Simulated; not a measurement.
# Match the bands to the compounds

GaS and GaSe in single layers of one structure, both from a PBE calculation by the program. They differ in one element alone, S and Se, which stand in one column of the periodic table. Each panel has its zero at its own valence-band top.

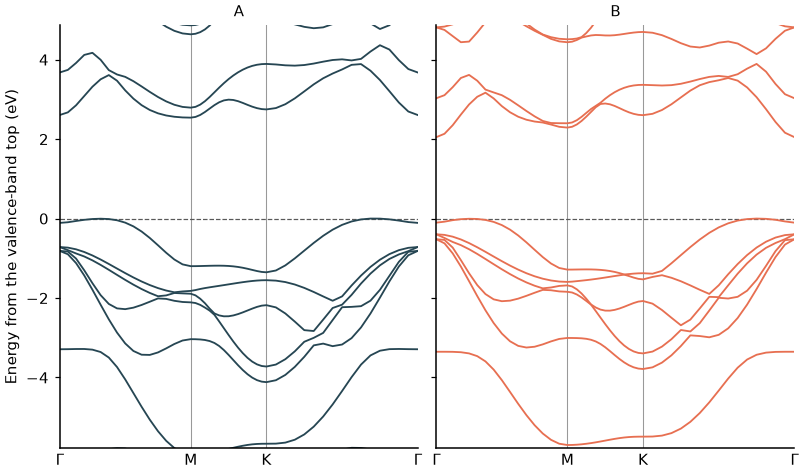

**Which panel shows which compound? The gap falls down the column in these runs.**

A is GaS and B is GaSe.

```
compound  a (Å)  gap on the path (eV)      kind                                     valence top  conduction bottom
     GaS   3.59                  2.54  indirect  between Γ and K (about 31 % of the way from Γ)                  M
    GaSe   3.77                  2.05  indirect  between Γ and K (about 25 % of the way from Γ)                  Γ
```

Both gaps are indirect on this path. Spin–orbit coupling is left out, which matters most for the heaviest of them.

What the underlying runs cost (SCF, bands and DOS, PBE-D3(BJ), 4 atoms, cutoff 420 eV), on shared hosts:

| formula | k-mesh | hardware | wall time |
| --- | --- | --- | --- |
| GaS | 18×18×1 | 2 threads of Arm Neoverse V2 | 17 s |
| GaSe | 12×12×1 | 4 threads of Arm Neoverse V2 | 18 s |
